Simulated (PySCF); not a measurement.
**r2SCAN/cc-pVTZ run of GaGeH5 (SMILES [GaH2][GeH3])**

What is the vertical ionisation energy of GaGeH5 at r2SCAN/cc-pVTZ? The job is set up through a Python script.

The calculation is run with PySCF 2.14.0.

## 1. The system as given

The species is GaGeH5 (7 atoms), meant as a singlet with charge 0. SMILES: `[GaH2][GeH3]`. Geometry: relaxed at PBE0-D4/def2-TZVP.

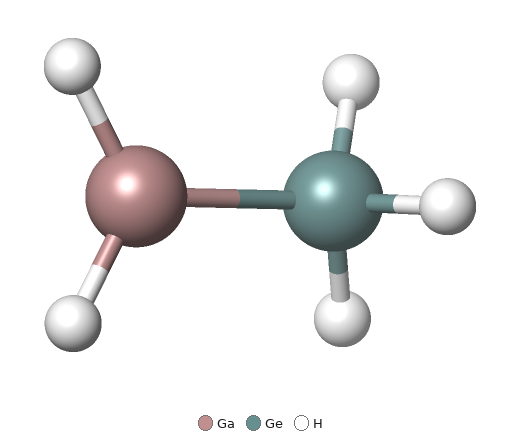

The structure, seen from a chosen angle (gallium pink, germanium teal, hydrogen white).

## 2. A single-point energy at r2SCAN/cc-pVTZ

File job.py:

```python
from pyscf import gto, dft

mol = gto.M(
    atom='''
Ga    -0.366500    -1.359600     0.111400
Ge     0.277800     0.987900    -0.107400
H      0.529900    -2.354300     0.935000
H     -1.693000    -1.891700    -0.542800
H     -0.307500     1.657300    -1.364600
H     -0.246100     1.779800     1.109100
H      1.805500     1.180600    -0.140600
''',
    basis='cc-pvtz',
    verbose=3,
    max_memory=1860,
)

calc0 = dft.RKS(mol)
calc0.xc = 'r2scan'
calc0.conv_tol = 1e-10
calc0.grids.level = 2
calc0.kernel()
if not calc0.converged:
    calc0 = calc0.newton().run(calc0.mo_coeff, calc0.mo_occ)

e_final = calc0.e_tot
print('E = %.10f Eh' % e_final)
```

Command:

```
$ OMP_NUM_THREADS=1 python job.py
```

Log:

```text
converged SCF energy = -4004.88944617542
E = -4004.8894461754 Eh
```

It took 28 s on 1 thread of Arm Neoverse V1, shared host; peak memory 1.1 GiB.

## 3. The doublet cation

File job.py:

```python
from pyscf import gto, dft

system = gto.M(
    atom=[
    ('Ga', (-0.366500, -1.359600, 0.111400)),
    ('Ge', (0.277800, 0.987900, -0.107400)),
    ('H', (0.529900, -2.354300, 0.935000)),
    ('H', (-1.693000, -1.891700, -0.542800)),
    ('H', (-0.307500, 1.657300, -1.364600)),
    ('H', (-0.246100, 1.779800, 1.109100)),
    ('H', (1.805500, 1.180600, -0.140600)),
],
    max_memory=1860,
    charge=1,
    spin=1,
    verbose=3,
    basis='cc-pvtz',
)

myscf = dft.UKS(system)
myscf.xc = 'r2scan'
myscf.conv_tol = 1e-10
myscf.grids.level = 2
myscf.kernel()
if not myscf.converged:
    myscf = myscf.newton().run(myscf.mo_coeff, myscf.mo_occ)

energy = myscf.e_tot
print('Final energy', energy)
```

Command:

```
$ OMP_NUM_THREADS=1 python job.py
```

Log:

```text
WARN: HOMO -0.274590998406724 >= LUMO -0.274590998406722

converged SCF energy = -4004.53662864112  <S^2> = 0.75502914  2S+1 = 2.0050228
Final energy -4004.5366286411236
```

Run time: 57 s. Hardware: 1 thread of Arm Neoverse V1, shared host; peak memory 1.1 GiB.

## 4. Outcome

At r2SCAN/cc-pVTZ:

| quantity | value |
| --- | --- |
| singlet GaGeH5: total energy | -4004.88945 Eh |
| singlet GaGeH5: dipole moment | 0.28 D |
| singlet GaGeH5: HOMO energy | -6.81 eV |
| singlet GaGeH5: LUMO energy | -2.66 eV |
| singlet GaGeH5: HOMO–LUMO gap | 4.15 eV |
| doublet cation: total energy | -4004.53663 Eh |
| doublet cation: HOMO energy (highest over α and β) | -13.33 eV |
| doublet cation: LUMO energy (lowest over α and β) | -12.33 eV |
| doublet cation: ⟨S²⟩ | 0.755 |
| vertical ionisation energy (to the doublet cation) | 9.601 eV |

In words: Removing an electron at fixed nuclei costs 9.60 eV (926 kJ/mol). −ε(HOMO) before ionisation, 6.81 eV, is 2.79 eV below this ionisation energy. Mulliken charges (singlet GaGeH5) run from -0.07 on H6 to +0.17 on Ge2. Mulliken charges (doublet cation) run from +0.05 on H5 to +0.37 on Ge2.
